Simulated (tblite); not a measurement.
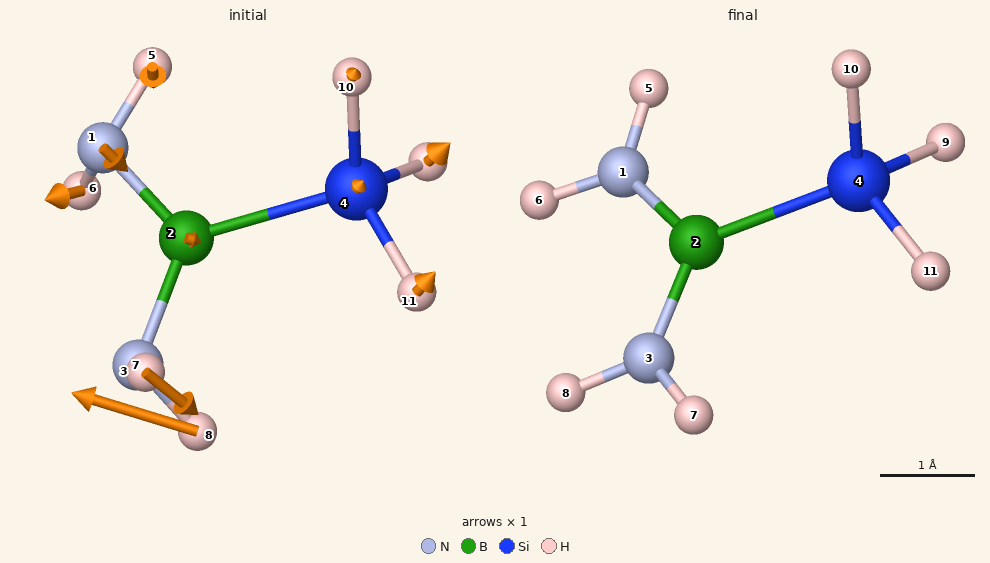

The structure of BSiN2H7 before (left) and after (right) a relaxation, at one scale. The orange arrows give the displacements, at their true length.

The picture is a ball-and-stick view, seen at a tilt.

Method: GFN2-xTB geometry optimisation, gas phase in tblite. 

> Summarise the run.

The atom that moves furthest after the best rigid fit is H8 (1.42 Å). Largest moves by element: H 1.42 Å, N 0.42 Å, B 0.18 Å, Si 0.16 Å. Some distances before and after: B2–N3 1.515 → 1.406 Å, N1–H6 1.054 → 1.007 Å, N3–H8 1.040 → 1.007 Å, N1–H5 1.037 → 1.004 Å. Bond angles that change, for instance: B2–N1–H6 106.4° → 123.5°, B2–N3–H8 106.9° → 123.6°, B2–N3–H7 108.4° → 123.7°. The energy falls by 36.2 kcal/mol in 68 geometry steps. Cost: 0.23 s on 1 thread of Arm Neoverse V2 (shared host).
